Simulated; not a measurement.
## HfF4: geometry relaxation

System: HfF4, SMILES F[Hf](F)(F)F.
Method: PBE0/def2-SVP, RKS, core potentials def2-SVP.

The geometry comes from this level: PBE0-D4/def2-TZVP. Figures and captions count atoms from 1; the log counts them from 0 in places.

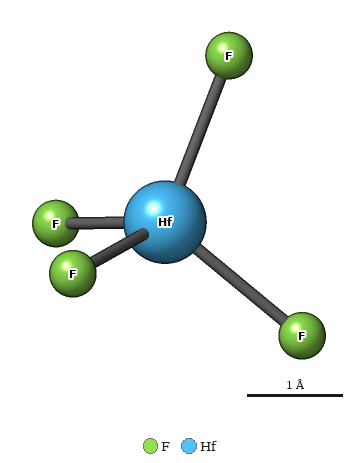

The structure as given in the input (ball-and-stick view, seen at a tilt). Sticks mark near contacts.

### Input file
```yaml
crystal:
  periodic: [false, false, false]
  atoms:
    - symbol: F
      position_ang: [-0.908700, -0.112040, 1.661430]
    - symbol: Hf
      position_ang: [-0.000000, 0.000000, -0.000000]
    - symbol: F
      position_ang: [1.622880, -0.977200, 0.099740]
    - symbol: F
      position_ang: [-1.093180, -0.727680, -1.368970]
    - symbol: F
      position_ang: [0.379000, 1.816910, -0.392190]
basis:
  gaussian:
    orbitals: def2-SVP
magnetization:
  spin_polarized: false
  initial_magnetization: 0
hamiltonian:
  xc: {name: PBE0}
relax: {}
```

Run as:
```bash
dft run input.yaml --threads 1 --pin off --max-ram 3480MiB --events-out events.jsonl --progress --plain --runs-dir runs
```

### Output
```
The last accepted step is kept in runs//last_step.txt (removed where the run ends without a failure and the disk answers)
Functional definition: PBE0
  name "PBE0"
  parameter a = 0.25
  parameter kappa = 0.804
  parameter beta = 0.06672455060314922
  exchange = (1 - a)*pbe_x(kappa = kappa, mu = beta*pi^2/3) + a*exact_x
  correlation = pbe_c(beta = beta)
893 factors; integrals over basis functions are off by at most 3.3e-4 eV
mean field evaluation 1: about -12157.1286 eV, gradient 6.6e1 eV
mean field evaluation 2: about -12132.2120 eV, gradient 1.4e2 eV
mean field evaluation 4: about -12164.1335 eV, gradient 1.5e0 eV
mean field evaluation 8: about -12164.1900 eV, gradient 5.1e-2 eV
mean field -12164.19001912 eV, -447.0257380184 hartree, gradient 2.3e-5 eV, S^2 0.000000; 0 other end points of the search recorded, 0 dependent functions left out
the calculation of the forces begins
reference -12164.19007429 eV, -447.0257400459 hartree; 24, 24 occupied and 64, 64 virtual orbitals, 893 factors
relax step   1: F+E_penalty+E_count = -12164.19001912 eV  Δ(F+E_penalty+E_count) = +0.000e0 eV  max|allowed force component| = 2.209e-1 eV/Å  Δτ_max = 0.0000 Å  (23 SCF iters, accepted)
these checks for a lower state are left out or cut short: starts, cluster_reference, orbital_swaps, neighbouring_geometries, increment
893 factors; integrals over basis functions are off by at most 3.3e-4 eV
mean field evaluation 16: about -12164.1402 eV, gradient 1.3e-2 eV
mean field -12164.19314698 eV, -447.0258529654 hartree, gradient 8.2e-6 eV, S^2 0.000000; 0 other end points of the search recorded, 0 dependent functions left out
the calculation of the forces begins
reference -12164.19320225 eV, -447.0258549964 hartree; 24, 24 occupied and 64, 64 virtual orbitals, 893 factors
relax step   2: F+E_penalty+E_count = -12164.19314698 eV  Δ(F+E_penalty+E_count) = -3.128e-3 eV  max|allowed force component| = 2.028e-2 eV/Å  Δτ_max = 0.0075 Å  (28 SCF iters, accepted)
these checks for a lower state are left out or cut short: starts, cluster_reference, orbital_swaps, neighbouring_geometries, increment
893 factors; integrals over basis functions are off by at most 3.3e-4 eV
mean field -12164.19317424 eV, -447.0258539670 hartree, gradient 8.1e-6 eV, S^2 0.000000; 0 other end points of the search recorded, 0 dependent functions left out
the calculation of the forces begins
reference -12164.19322950 eV, -447.0258559976 hartree; 24, 24 occupied and 64, 64 virtual orbitals, 893 factors
relax step   3: F+E_penalty+E_count = -12164.19317424 eV  Δ(F+E_penalty+E_count) = -2.725e-5 eV  max|allowed force component| = 3.188e-5 eV/Å  Δτ_max = 0.0006 Å  (27 SCF iters, accepted)
893 factors; integrals over basis functions are off by at most 3.3e-4 eV
mean field evaluation 32: about -12131.0170 eV, gradient 1.5e2 eV
```

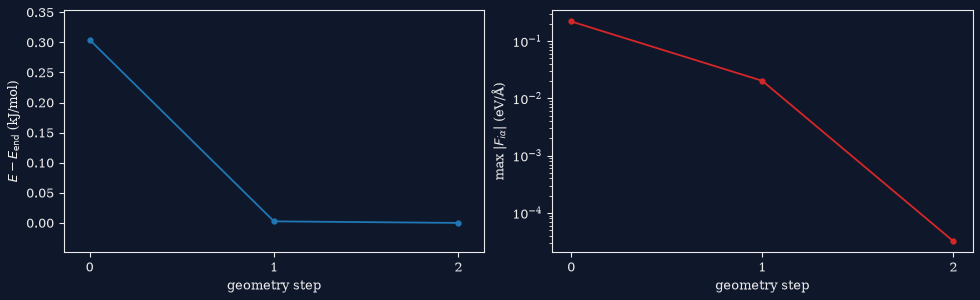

Progress of the relaxation, step by step (the first geometry is step 0 here and step 1 in the log). The largest moves after the best rigid fit, 0.007 Å, are those of F1, F3, F4 and F5. Hf stays in place. Among the contacts that change: F1–Hf2 1.897 → 1.904 Å. The energy falls by 0.30 kJ/mol in 2 geometry steps. Largest force component: 0.22 eV/Å at the start, under 0.0001 eV/Å at the end. (Atoms are counted from 1 in the order of the input.)

```
mean field -12164.19317424 eV, -447.0258539670 hartree, gradient 8.1e-6 eV, S^2 0.000000; 1 other end points of the search recorded, 0 dependent functions left out
the calculation of the forces begins
reference -12164.19322950 eV, -447.0258559976 hartree; 24, 24 occupied and 64, 64 virtual orbitals, 893 factors
Total energy: -12164.19322950 eV, -447.0258559976 hartree
Atom 0 at    -0.911999    -0.112442     1.667454 Å, force     0.000015     0.000003    -0.000032 eV/Å
Atom 1 at    -0.000001    -0.000002     0.000002 Å, force    -0.000005    -0.000000    -0.000001 eV/Å
Atom 2 at     1.628770    -0.980749     0.100098 Å, force    -0.000023     0.000013    -0.000003 eV/Å
Atom 3 at    -1.097142    -0.730319    -1.373933 Å, force     0.000021     0.000015     0.000028 eV/Å
Atom 4 at     0.380372     1.823502    -0.393610 Å, force    -0.000009    -0.000030     0.000007 eV/Å
Dipole moment:    -0.000001     0.000000    -0.000000 e Å
```

### Trajectory as extended XYZ (Å, eV, eV/Å), 3 frames, from step=1 to step=3
```
5
Properties=species:S:1:pos:R:3:forces:R:3 step=1 energy=-12164.19002
F    -0.9087   -0.1120    1.6614   -0.1104  -0.0136   0.2018
Hf    0.0000    0.0000    0.0000   -0.0002  -0.0001   0.0000
F     1.6229   -0.9772    0.0997    0.1973  -0.1188   0.0121
F    -1.0932   -0.7277   -1.3690   -0.1328  -0.0884  -0.1663
F     0.3790    1.8169   -0.3922    0.0461   0.2209  -0.0477
5
Properties=species:S:1:pos:R:3:forces:R:3 step=2 energy=-12164.19315
F    -0.9123   -0.1125    1.6680    0.0101   0.0013  -0.0186
Hf    0.0000    0.0000    0.0000    0.0000   0.0000   0.0000
F     1.6293   -0.9811    0.1001   -0.0181   0.0109  -0.0011
F    -1.0975   -0.7306   -1.3744    0.0122   0.0081   0.0153
F     0.3805    1.8241   -0.3937   -0.0042  -0.0203   0.0044
5
Properties=species:S:1:pos:R:3:forces:R:3 step=3 energy=-12164.19317
F    -0.9120   -0.1124    1.6675    0.0000   0.0000   0.0000
Hf    0.0000    0.0000    0.0000    0.0000   0.0000   0.0000
F     1.6288   -0.9807    0.1001    0.0000   0.0000   0.0000
F    -1.0971   -0.7303   -1.3739    0.0000   0.0000   0.0000
F     0.3804    1.8235   -0.3936    0.0000   0.0000   0.0000
```

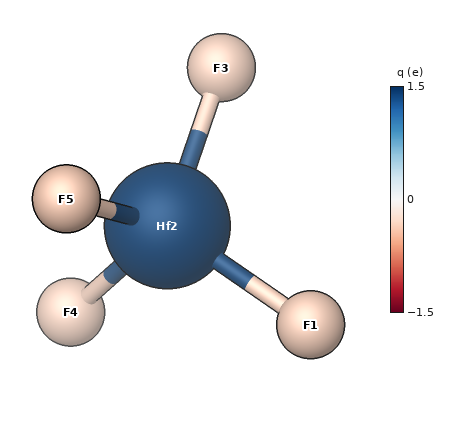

Mulliken charges, as the colour of each atom (ball-and-stick view, seen at a tilt; atoms are numbered from 1 in the order of the input). By element: F −0.36 and Hf +1.43 e.

### Summary

```tsv
quantity	value
outcome	converged
total energy	−447.025856 hartree
basis functions	88
largest force	0.000 eV/Å
SCF solution under orbital rotations	stable
dipole moment	0.00 D
hardware	1 thread of Arm Neoverse N1, 98 GiB of memory available, shared host
wall time	26 s
peak memory	0.18 GiB
```
